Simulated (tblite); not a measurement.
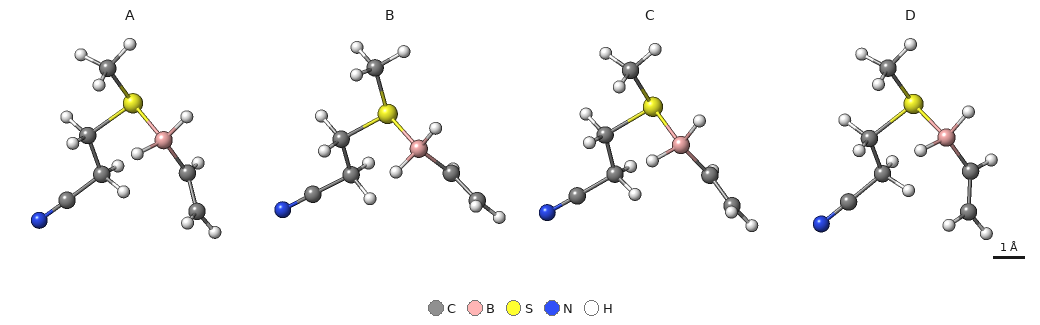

4 geometries from one relaxation of C₆H₁₂BNS, in shuffled order. A ball-and-stick model, seen at a tilt.

Method: tblite, GFN2-xTB geometry optimisation, gas phase. 

Put them in the order of the run, from the start to the converged end.

Answer. B, C, A, D. They are steps 0, 73, 101, 173, at +0.636 eV, +0.081 eV, +0.034 eV relative to the last. The atom that moves furthest after the best rigid fit is an H atom (1.79 Å). Largest moves by element: H 1.79 Å, C 1.08 Å, N 0.94 Å, B 0.44 Å, S 0.42 Å. Some distances before and after: B–S 1.879 → 2.022 Å, C–S 1.767 → 1.816 Å, C–S 1.793 → 1.836 Å, C–H 1.113 → 1.085 Å. Among the angles between lasting bonds that change: C–S–C 109.6° → 98.0°, B–S–C 109.7° → 99.9°, B–S–C 110.6° → 101.2°. Groups turn about B–C by about 60°, B–S by about 25°. After 173 geometry steps the energy has fallen by 0.636 eV.

The GFN2-xTB geometry optimisation behind this (21 atoms in its input) took 2.5 s on one thread of Arm Neoverse N1, with a peak memory of 0.18 GiB. The host was shared, so the time is rough.
